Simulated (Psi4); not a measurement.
ZnBrCl: property calculation

System: ZnBrCl.
Method: PBE0/def2-TZVPP, RKS, dispersion D4 (Psi4 1.11).

The geometry was optimised with PBE0/def2-TZVP.

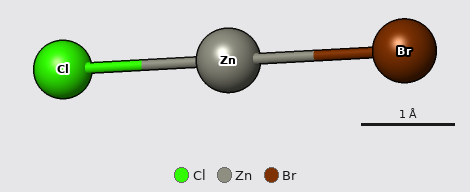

**Figure 1.** The structure (ball-and-stick view, seen at a tilt). Sticks mark near contacts.

Input (job.inp)
```
memory 3.3 GB

molecule {
  0 1
  Cl     1.281630     2.173965     0.958575
  Zn     0.623500     0.276841     0.387445
  Br    -0.077669    -1.739702    -0.220532
  symmetry c1
}

set basis def2-TZVPP
set reference rks
set scf_type df
set dft_radial_points 99
set dft_spherical_points 590

energy_value, wavefunction = energy('pbe0-d4', return_wfn=True)
oeprop(wavefunction, 'DIPOLE', 'MULLIKEN_CHARGES', 'LOWDIN_CHARGES', 'WIBERG_LOWDIN_INDICES')
```

Machine: 2 threads of Intel Xeon @ 2.50GHz (Skylake/Cascade Lake), 189 GiB of memory available, shared host.

Launched with:
```bash
psi4 job.inp job.out -n 2
```

Output
```
Psi4 1.11 release

   => Loading Basis Set <=

    Name: DEF2-TZVPP
    Role: ORBITAL
    Keyword: BASIS

   => PBE0-D4(BJ,EEQ)ATM: Empirical Dispersion <=

        a1 =       0.400856
        a2 =       5.029288
       alp =      16.000000
        s6 =       1.000000
        s8 =       1.200655
        s9 =       1.000000
        ga =       3.000000
        gc =       2.000000
        wf =       6.000000

         ---------------------------------------------------------
                                   SCF
                              RKS Reference
                        2 Threads,   3147 MiB Core
         ---------------------------------------------------------

  ==> Geometry <==

    Molecular point group: c1
    Full point group: Cs

    Geometry (in Angstrom), charge = 0, multiplicity = 1:

       Center              X                  Y                   Z               Mass
    ------------   -----------------  -----------------  -----------------  -----------------
         CL           1.088129860964     2.429812796205    -0.000000000000    34.968852682000
         ZN           0.235403022808     0.524226013960    -0.000000000000    63.929142010000
         BR          -0.672844457910    -1.501312478320     0.000000000000    78.918337600000

  Running in c1 symmetry.

  Rotational constants: A = 664248.06178  B =      0.03493  C =      0.03493 [cm^-1]
  Rotational constants: A = 19913655916.41400  B =   1047.25275  C =   1047.25270 [MHz]
  Nuclear repulsion =  452.672148806019322

  Charge       = 0
  Multiplicity = 1
  Electrons    = 82
  Nalpha       = 41
  Nbeta        = 41

  ==> Algorithm <==

  SCF Algorithm Type is DF.
  DIIS enabled.
  MOM disabled.
  Fractional occupation disabled.
  Guess Type is SAD.
  Energy threshold   = 1.00e-06
  Density threshold  = 1.00e-06
  Integral threshold = 1.00e-12

  ==> Primary Basis <==

  Basis Set: DEF2-TZVPP
    Blend: DEF2-TZVPP
    Number of shells: 48
    Number of basis functions: 154
    Number of Cartesian functions: 183
    Spherical Harmonics?: true
    Max angular momentum: 4

  ==> DFT Potential <==

   => LibXC <=

    Version 7.1.2

   => Composite Functional: PBE0-D4BJEEQATM <=

    PBE0-d4bjeeqatm Hyb-GGA Exchange-Correlation Functional

    Deriv               =              1
    GGA                 =           TRUE
    Meta                =          FALSE

    Exchange Hybrid     =           TRUE
    MP2 Hybrid          =          FALSE

   => Exchange Functionals <=

    0.7500   Perdew, Burke & Ernzerhof

   => Exact (HF) Exchange <=

    0.2500               HF

   => Correlation Functionals <=

    1.0000   Perdew, Burke & Ernzerhof

   => LibXC Density Thresholds  <==

    XC_HYB_GGA_XC_PBEH:  1.00E-15

   => Molecular Quadrature <=

    Radial Scheme          =       TREUTLER
    Pruning Scheme         =           NONE
    Nuclear Scheme         =       TREUTLER

    Blocking Scheme        =         OCTREE
    BS radius alpha        =              1
    Pruning alpha          =              1
    Radial Points          =             99
    Spherical Points       =            590
    Total Points           =         164798
    Total Blocks           =           1374
    Max Points             =            256
    Max Functions          =            135
    Weights Tolerance      =       1.00E-15

   => Loading Basis Set <=

    Name: (DEF2-TZVPP AUX)
    Role: JKFIT
    Keyword: DF_BASIS_SCF

  ==> Integral Setup <==

  DFHelper Memory: AOs need 0.116 GiB; user supplied 1.883 GiB.
  SCF_SUBTYPE=INCORE selected. In-core MEM_DF algorithm will be used.
  Using in-core AOs.

  ==> MemDFJK: Density-Fitted J/K Matrices <==

    J tasked:                   Yes
    K tasked:                   Yes
    wK tasked:                   No
    Memory [MiB]:              1928
    Algorithm:                 Core
    Schwarz Cutoff:           1E-12
    Mask sparsity (%):       9.2849
    Fitting Condition:        1E-10

   => Auxiliary Basis Set <=

  Basis Set: (DEF2-TZVPP AUX)
    Blend: DEF2-UNIVERSAL-JKFIT
    Number of shells: 156
    Number of basis functions: 658
    Number of Cartesian functions: 903
    Spherical Harmonics?: true
    Max angular momentum: 6

  Cached 100.0% of DFT collocation blocks in 0.422 [GiB].

  Minimum eigenvalue in the overlap matrix is 7.5907050249E-03.
  Reciprocal condition number of the overlap matrix is 1.9261342845E-03.
    Using symmetric orthogonalization.

  ==> Pre-Iterations <==

  SCF Guess: Superposition of Atomic Densities via on-the-fly atomic UHF (no occupation information).

   -------------------------
    Irrep   Nso     Nmo
   -------------------------
     A        154     154
   -------------------------
    Total     154     154
   -------------------------

  ==> Iterations <==

                           Total Energy        Delta E     RMS |[F,P]|

   @DF-RKS iter SAD: -4808.91577955093635   -4.80892e+03   0.00000e+00
   @DF-RKS iter   1: -4810.13980073282619   -1.22402e+00   2.87627e-02 ADIIS/DIIS
   @DF-RKS iter   2: -4762.80636926712123    4.73334e+01   6.17051e-02 ADIIS/DIIS
   @DF-RKS iter   3: -4812.84497652532264   -5.00386e+01   7.50375e-03 ADIIS/DIIS
   @DF-RKS iter   4: -4813.00019495058496   -1.55218e-01   4.57174e-03 ADIIS/DIIS
   @DF-RKS iter   5: -4813.18308299818000   -1.82888e-01   9.49180e-04 ADIIS/DIIS
   @DF-RKS iter   6: -4813.18758956122838   -4.50656e-03   1.11182e-04 ADIIS/DIIS
   @DF-RKS iter   7: -4813.18763911742553   -4.95562e-05   3.74699e-05 DIIS
   @DF-RKS iter   8: -4813.18765479652211   -1.56791e-05   9.91539e-06 DIIS
   @DF-RKS iter   9: -4813.18765537198215   -5.75460e-07   2.91954e-06 DIIS
   @DF-RKS iter  10: -4813.18765546596569   -9.39835e-08   7.06466e-07 DIIS
  Energy and wave function converged.

  ==> Post-Iterations <==

   Electrons on quadrature grid:
      Ntotal   =   81.9999984326 ; deviation = -1.567e-06

    Orbital Energies [Eh]
    ---------------------

    Doubly Occupied:

       1A   -483.263388     2A   -347.674589     3A   -101.698580
       4A    -62.663570     5A    -56.436097     6A    -56.434247
       7A    -56.434247     8A    -42.414369     9A    -37.355767
      10A    -37.355767    11A    -37.352980    12A     -9.524818
      13A     -8.782411    14A     -7.256231    15A     -7.251905
      16A     -7.251905    17A     -6.590046    18A     -6.583935
      19A     -6.583935    20A     -4.960896    21A     -3.336810
      22A     -3.336810    23A     -3.334041    24A     -2.676310
      25A     -2.674372    26A     -2.674372    27A     -2.669396
      28A     -2.669395    29A     -0.836226    30A     -0.793490
      31A     -0.592444    32A     -0.592444    33A     -0.590740
      34A     -0.589426    35A     -0.589426    36A     -0.409775
      37A     -0.374147    38A     -0.345361    39A     -0.345361
      40A     -0.321316    41A     -0.321316

    Virtual:

      42A     -0.062904    43A     -0.017068    44A     -0.017068
      45A      0.072512    46A      0.088312    47A      0.151635
      48A      0.151635    49A      0.194858    50A      0.194858
      51A      0.196360    52A      0.235983    53A      0.235983
      54A      0.241831    55A      0.284453    56A      0.284453
      57A      0.332107    58A      0.332107    59A      0.350777
      60A      0.393750    61A      0.393750    62A      0.459200
      63A      0.459985    64A      0.459985    65A      0.476750
      66A      0.476750    67A      0.602369    68A      0.626459
      69A      0.691271    70A      0.691271    71A      0.900436
      72A      1.034785    73A      1.110147    74A      1.110147
      75A      1.149445    76A      1.149446    77A      1.210024
      78A      1.352181    79A      1.352181    80A      1.447276
      81A      1.447276    82A      1.523970    83A      1.523971
      84A      1.528881    85A      1.528881    86A      1.558807
      87A      1.626071    88A      1.626071    89A      1.642040
      90A      1.645723    91A      1.645723    92A      1.750558
      93A      1.750558    94A      1.799201    95A      1.905544
      96A      1.905544    97A      1.947111    98A      2.086859
      99A      2.086859   100A      2.095264   101A      2.095264
     102A      2.214892   103A      2.214893   104A      2.238853
     105A      2.255320   106A      2.255321   107A      2.298121
     108A      2.298121   109A      2.482133   110A      2.883822
     111A      3.812437   112A      3.812437   113A      3.819223
     114A      3.819223   115A      3.880806   116A      3.888184
     117A      3.888184   118A      4.011753   119A      4.011754
     120A      4.100840   121A      4.100840   122A      4.183328
     123A      4.325301   124A      4.748212   125A      4.748212
     126A      4.879271   127A      4.879271   128A      5.483965
     129A      7.420721   130A      8.069207   131A      8.069217
     132A      8.160323   133A      8.160323   134A      8.235847
     135A     10.757410   136A     10.757410   137A     10.999034
     138A     14.196795   139A     14.196830   140A     14.199362
     141A     14.199362   142A     14.200524   143A     14.200541
     144A     14.202774   145A     14.202774   146A     14.213260
     147A     14.969374   148A     14.969374   149A     14.974597
     150A     14.974597   151A     14.998405   152A     14.998405
     153A     15.108199   154A     24.819040

    Final Occupation by Irrep:
              A
    DOCC [    41 ]
    NA   [    41 ]
    NB   [    41 ]

  @DF-RKS Final Energy: -4813.18765546596569

   => Energetics <=

    Nuclear Repulsion Energy =            452.6721488060193224
    One-Electron Energy =               -7603.4314129965296161
    Two-Electron Energy =                2481.0064999551777873
    DFT Exchange-Correlation Energy =    -143.4326936562652577
    Empirical Dispersion Energy =          -0.0021975743687440
    VV10 Nonlocal Energy =                  0.0000000000000000
    Total Energy =                      -4813.1876554659665999

Computation Completed

Properties will be evaluated at   0.000000,   0.000000,   0.000000 [a0]

Properties computed using the SCF density matrix

 Multipole Moments:

 ------------------------------------------------------------------------------------
     Multipole            Electronic (a.u.)      Nuclear  (a.u.)        Total (a.u.)
 ------------------------------------------------------------------------------------

 L = 1.  Multiply by 2.5417464519 to convert [e a0] to [Debye]
 Dipole X            :         -3.8460612            3.7997522           -0.0463089
 Dipole Y            :         -8.5861339            8.4804506           -0.1056832
 Dipole Z            :          0.0000000           -0.0000000            0.0000000
 Magnitude           :                                                    0.1153840

 ------------------------------------------------------------------------------------

	total time  =         28 seconds =       0.47 minutes

Properties will be evaluated at   0.000000,   0.000000,   0.000000 [a0]
OEProp: No title given, name of density matrix used for the following properties is 'SCF density'

 Multipole Moments:

 ------------------------------------------------------------------------------------
     Multipole            Electronic (a.u.)      Nuclear  (a.u.)        Total (a.u.)
 ------------------------------------------------------------------------------------

 L = 1.  Multiply by 2.5417464519 to convert [e a0] to [Debye]
 Dipole X            :         -3.8460612            3.7997522           -0.0463089
 Dipole Y            :         -8.5861339            8.4804506           -0.1056832
 Dipole Z            :          0.0000000           -0.0000000            0.0000000
 Magnitude           :                                                    0.1153840

 ------------------------------------------------------------------------------------
  Mulliken Charges: (a.u.)
   Center  Symbol    Alpha    Beta     Spin     Total
       1    CL     8.65822  8.65822  0.00000 -0.31643
       2    ZN    14.70464 14.70464  0.00000  0.59072
       3    BR    17.63714 17.63714  0.00000 -0.27428

   Total alpha = 41.00000, Total beta = 41.00000, Total charge =  0.00000

  Lowdin Charges: (a.u.)
   Center  Symbol    Alpha    Beta     Spin     Total
       1    CL     8.46654  8.46654  0.00000  0.06693
       2    ZN    15.08598 15.08598  0.00000 -0.17196
       3    BR    17.44748 17.44748  0.00000  0.10504

  Total alpha = 41.00000, Total beta = 41.00000, Total charge =  0.00000

  Wiberg Bond Indices using Orthogonal Lowdin Orbitals:

  Irrep: 1 Size: 3 x 3

                 1                   2                   3

    1     0.00000000000000     1.78330446642852     0.06103746622086
    2     1.78330446642852     0.00000000000000     1.83493310045116
    3     0.06103746622086     1.83493310045116     0.00000000000000

  Atomic Valences:

 #  #
 Irrep: 1
      1:    1.844341932649380
      2:    3.618237566879687
      3:    1.895970566672023

    Psi4 run time: 0:00:27.93
```

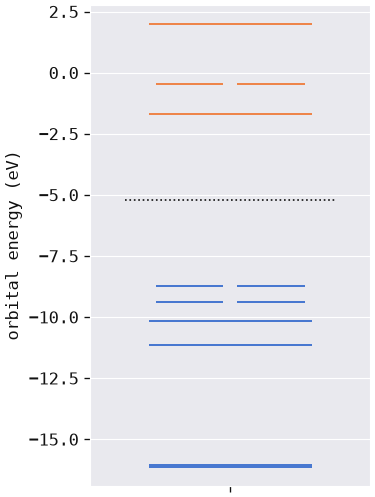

**Figure 2.** Orbital energies near the frontier; the dotted line parts filled from empty levels, and levels within 0.02 eV of each other stand side by side. Highest filled −8.74 eV, lowest empty −1.71 eV, 7.03 eV apart.

Key numbers

```csv
quantity,value
outcome,converged
total energy,−4813.187655 hartree
dispersion energy,−0.002198 hartree
basis functions,154
HOMO,−8.74 eV
LUMO,−1.71 eV
dipole moment,0.29 D
wall time,31 s (CPU time 49 s)
peak memory,0.86 GiB
```
